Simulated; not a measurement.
# Relaxing random alloy of the zinc-blende AlAs-InAs line, x = 0.25 (64 atoms), part 3 of 3

How does random alloy of the zinc-blende AlAs-InAs line, x = 0.25 (64 atoms) relax, and what do bonds, charges and levels look like afterwards?

Kohn-Sham DFT, PBE, PAW (set soft_2), plane waves.

The cell: 24 Al, 32 As and 8 In. The host structure and its lattice constant were typed by rule, without a check against the phase diagram.

So far. Step 3 (Cell and atoms relaxed): The relaxation changed the energy by -41.7 meV/atom, and atoms moved by 0.11 Å r.m.s., 0.20 Å at most. Step 6 (K-mesh 3×3×3): Forces differ from those of the single point at the relaxed geometry by 0.52 meV/Å r.m.s.; the energy by -1.3 meV/atom. It took 24 s and 8 cycles; the reference's time can't be set against it, since the two runs asked for unlike analyses.

## 7. Functional r2SCAN (500 eV)

The meta-GGA r2SCAN uses the kinetic energy density as well as the density and its gradient. Besides, the cutoff goes from 420 to 500 eV.

This step: Kohn-Sham DFT, r2SCAN, PAW (set soft_2), plane waves.

Contents of input.yaml:

```yaml
crystal:
  lattice:
    - [11.67201, 6.0e-05, -0.0007]
    - [6.0e-05, 11.67425, 0.00103]
    - [-0.0007, 0.00103, 11.67238]
  atoms:
    [... the 64 atom lines of step 5 ...]
kpoints:
  mp_grid: { grid: [2, 2, 2] }
hamiltonian:
  xc: r2scan
scf:
  occupations: { method: fermi_dirac, width: 0.1 }
output:
  forces: true
  stress: true
  populations: true
  dos:
    method: { smearing: { sigma: 0.08 } }
    de: 0.05
    projected: { site_lists: { Al: [Al], As: [As], In: [In] } }
  eigenvalues: true
```

Run with:

```sh
> dft run input.yaml --threads 6 --pin off --max-ram 102400MiB --backend cuda --events-out ev --progress --plain --runs-dir out
```

Numbers of over 12 decimals in the logs are rounded to 6 here.

The program printed:

```text
[...]
GPU FFT provider: cuFFT
GPU libraries: cuBLAS 13.8.2, cuFFT 12.4.0, cuSOLVER 12.3.4
Crystal: 64 atoms, lattice volume = 1590.501 Å³
Basis set: ecut = 500 eV, 40371 PW (Γ), exchange–correlation on 360×360×360 points (64 copies of the dense FFT grid, shifted against one another)
Bands: 394, of which v1, the nominal top of the filled ones, is band 328 counted from 1 (327 counted from 0)
Symmetry: 1 space group operations
[...]
k-points: 8
[...]
GPU buffer pool allocated for 729000 grid points (all kernels)
[...]
SCF iter   1: F=—  HF=-213565.821999 eV  |F-HF|=—  |Δ(HF+E_count)|=         —  Δρ=4.17e-3  dr2=3.70e-1  dr2_τ=2.46e-1  ethr=1.77e-3  ⟨swp⟩=7.0  Hψ=12561  notcnv=0  defer=3
[...]
SCF iter   7: F=—  HF=-213566.284305 eV  |F-HF|=—  |Δ(HF+E_count)|=   2.21e-3  Δρ=5.41e-6  dr2=9.20e-7  dr2_τ=1.11e-8  ethr=9.02e-10  ⟨swp⟩=2.0  Hψ=5670  notcnv=0  defer=204
SCF iter   8: F=-213566.284306 eV  HF=-213566.284306 eV  |F-HF|=6.00e-8  |Δ(HF+E_count)|=   2.24e-7  Δρ=1.60e-6  dr2=5.89e-8  dr2_τ=9.38e-10  ethr=1.52e-11  ⟨swp⟩=9.9  Hψ=15846  notcnv=0
SCF 1 converged in 8 iterations: F = -213566.284306 eV  dr2 = 5.89e-8
[...]
SCF converged after 8 iterations
Free energy (F): -213566.284306 eV
[...]
Internal energy: -213566.283882 eV  (E = F + TS)
E sigma→0 (E₀):  -213566.284094 eV
Entropy (-TS):   -0.000424 eV (-0.007 meV/atom)
Fermi energy:    7.046502 eV
[...]
Σ components = -213566.284306   (vs F -213566.284306, Δ=0.00e0)
--- Forces (eV/Å), atoms counted from 1 ---
  atom   1  Al    -0.00247993    -0.00303869     0.00050922
  atom   2  As     0.00066299     0.00466224     0.00316148
  atom   3  Al    -0.00784100     0.00202170    -0.00842208
  atom   4  As    -0.02614249     0.02006704     0.02561333
[...]
atom  64  As     0.04097347     0.00671346    -0.00303917
  max |Σ_I F_I| component: 3.41e-6 eV/Å
--- Stress (GPa, compression-positive) ---
       -1.936593      -0.000278      -0.002640
       -0.000279      -1.934056      -0.010956
       -0.002639      -0.010956      -1.936572
  P = ⅓ Tr σ = -1.9357 GPa (-19.357 kbar)
--- Band table (eV; the first three rows and the last of 8) ---
[...]
--- Löwdin populations: 64 sites ---
  site symbol       q [e]
     0     Al      2.5478
     1     As     15.3938
     2     Al      2.5486
[...]
63     As     15.3537
  spilling = 0.002493 (of n_electrons = 656.000000)
```

Run time: 20 s. Hardware: 1 × NVIDIA H100 80GB HBM3 with 6 threads of AMD EPYC 7R13 (Zen 3), shared host; peak memory 3.2 GiB; 22 s of CPU time.

That memory is the host's; the program planned up to 21.5 GiB on the GPU.

Geometry and reference: those of the single point at the relaxed geometry.

Forces differ from those of the single point at the relaxed geometry by 17 meV/Å r.m.s.; the pressure by -1.9 GPa and the gap by +0.54 eV. It took 20 s and 8 cycles; the reference's time can't be set against it, since the two runs asked for unlike analyses.

## 8. Functional PBEsol

PBEsol restores the gradient expansion of exchange for slowly varying densities and usually gives shorter bonds in solids than PBE.

This step: Kohn-Sham DFT, PBEsol, PAW (set soft_2), plane waves.

Changes to input.yaml since step 7:

```diff
@@ -10,3 +10,3 @@
 hamiltonian:
-  xc: r2scan
+  xc: pbesol
 scf:
```

The program printed:

```text
[...]
GPU FFT provider: cuFFT
GPU libraries: cuBLAS 13.8.2, cuFFT 12.4.0, cuSOLVER 12.3.4
Crystal: 64 atoms, lattice volume = 1590.501 Å³
Basis set: ecut = 420 eV, 31103 PW (Γ), exchange–correlation on 160×160×160 points (8 copies of the dense FFT grid, shifted against one another)
Bands: 394, of which v1, the nominal top of the filled ones, is band 328 counted from 1 (327 counted from 0)
Symmetry: 1 space group operations
[...]
k-points: 8
[...]
GPU buffer pool allocated for 512000 grid points (all kernels)
[...]
SCF iter   1: F=—  HF=-210832.377166 eV  |F-HF|=—  |Δ(HF+E_count)|=         —  Δρ=3.29e-3  dr2=3.34e-1  ethr=1.77e-3  ⟨swp⟩=6.5  Hψ=12487  notcnv=0  defer=1
[...]
SCF iter   7: F=—  HF=-210832.279689 eV  |F-HF|=—  |Δ(HF+E_count)|=   2.36e-6  Δρ=5.62e-6  dr2=4.98e-7  ethr=8.11e-10  ⟨swp⟩=2.0  Hψ=5627  notcnv=0  defer=17
SCF iter   8: F=-210832.279690 eV  HF=-210832.279690 eV  |F-HF|=4.33e-8  |Δ(HF+E_count)|=   5.97e-7  Δρ=1.68e-6  dr2=6.94e-8  ethr=1.52e-11  ⟨swp⟩=10.9  Hψ=16019  notcnv=0
SCF 1 converged in 8 iterations: F = -210832.279690 eV  dr2 = 6.94e-8
[...]
SCF converged after 8 iterations
Free energy (F): -210832.279690 eV
[...]
Internal energy: -210832.274416 eV  (E = F + TS)
E sigma→0 (E₀):  -210832.277053 eV
Entropy (-TS):   -0.005274 eV (-0.082 meV/atom)
Fermi energy:    6.858416 eV
[...]
Σ components = -210832.279690   (vs F -210832.279690, Δ=0.00e0)
--- Forces (eV/Å), atoms counted from 1 ---
  atom   1  Al    -0.00218642    -0.00093986     0.00079763
  atom   2  As     0.00070286     0.00121430     0.00093128
  atom   3  Al    -0.00224816    -0.00052823     0.00061046
  atom   4  As    -0.04222051     0.03802469     0.04571615
[...]
atom  64  As     0.09230255     0.00040191     0.00032430
  max |Σ_I F_I| component: 6.38e-6 eV/Å
--- Stress (GPa, compression-positive) ---
       -2.103206      -0.000134       0.000465
       -0.000134      -2.106414      -0.007152
        0.000465      -0.007152      -2.102446
  P = ⅓ Tr σ = -2.1040 GPa (-21.040 kbar)
--- Band table (eV; the first three rows and the last of 8) ---
[...]
--- Löwdin populations: 64 sites ---
  site symbol       q [e]
     0     Al      2.6132
     1     As     15.3342
     2     Al      2.6140
[...]
63     As     15.2854
  spilling = 0.002257 (of n_electrons = 656.000000)
```

Wall time 10 s (1 × NVIDIA H100 80GB HBM3 with 6 threads); peak memory 2.7 GiB; 14 s of CPU time.

That memory is the host's; the program planned up to 19.4 GiB on the GPU.

Geometry and reference: those of the single point at the relaxed geometry.

Forces differ from those of the single point at the relaxed geometry by 27 meV/Å r.m.s.; the pressure by -2.1 GPa and the gap by -0.078 eV.

## 9. All settings compared

Each row is set against the single point at the relaxed geometry (Kohn-Sham DFT, PBE, PAW (set soft_2), plane waves; r.m.s. force component 0.00187 eV/Å). Energies are set beside the reference only for runs with its functional, potentials and electron count. Times are for 1 × NVIDIA H100 80GB HBM3 with 6 threads of AMD EPYC 7R13 (Zen 3), shared host. The reference's time includes grids, which some other runs skip.

```
                       run  Δ force, r.m.s. (meV/Å)  Δ energy (meV/atom)  Δ pressure (GPa)  Δ gap (eV)  cycles  time  host memory (GiB)  planned on the GPU (GiB)
                 reference                        -                    -                 -           -       8  12 s                2.7                        19
              k-mesh 3×3×3                    0.523                -1.26            0.0141      5.0e-4       8  24 s                2.7                        30
functional r2SCAN (500 eV)                     16.6                    -             -1.94       0.543       8  20 s                3.2                        22
         functional PBEsol                     27.0                    -             -2.10     -0.0782       8  10 s                2.7                        19
```

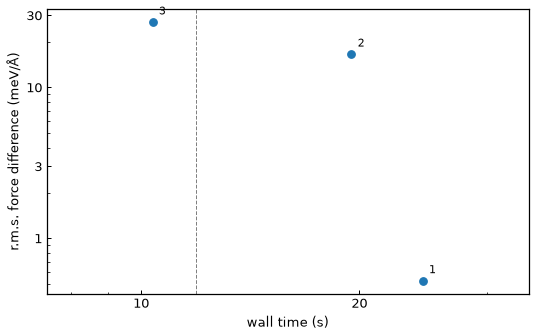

Force difference from the reference against wall time; the dashed line marks the reference's time. Points: 1 k-mesh 3×3×3; 2 functional r2SCAN (500 eV); 3 functional PBEsol.

## 10. Results

| Item | Value |
| --- | --- |
| energy change in the relaxation | -41.68 meV/atom |
| r.m.s. displacement | 0.112 Å |
| largest displacement | 0.202 Å |
| free energy per atom | -3329.7767 eV/atom |
| density | 4.138 g/cm³ |
| pressure | 0.0004373 GPa |
| r.m.s. force component | 0.00187 eV/Å |
| gap (highest filled to lowest empty level) | 1.094 eV |
| wall time of the 6 DFT runs | 92 s |

In words: Relaxation lowers the energy by 41.7 meV/atom and moves atoms by 0.11 Å r.m.s.; the r.m.s. force component goes from 0.51 to 0.0019 eV/Å. Displacements are taken in the final cell, so they leave out its strain. By the final cutoffs no bond was broken or made. The cell shrank by 0.4 % in volume. From the first step to the last the energy fell by 2.667 eV, across changes of basis, and the largest move was 0.20 Å (As36, with 1 other atom within 2 % of it). The As-In bonds change most in mean length: from 2.532 Å (spread 0.026) to 2.640 Å (spread 0.011). With the cutoffs above, all Al atoms have 4, all As atoms have 4 and all In atoms have 4 bonded neighbours. The highest filled and lowest empty levels differ by 1.09 eV (on the run's k-points); a semilocal functional tends to put such gaps too low.

Among the changes of functional, dispersion, potentials or spin set against this reference, functional PBEsol moves the forces most, by 27 meV/Å r.m.s.

[Logs are printed without paths, hosts, clocks, repeated set-up lines and the standing remarks that a program may print on its own settings, such as how far it seeks lower states.]

[Hosts, paths, dates, database ids (printed as entryN), source tags and the programs' standing remarks are cut or masked in the printed files.]
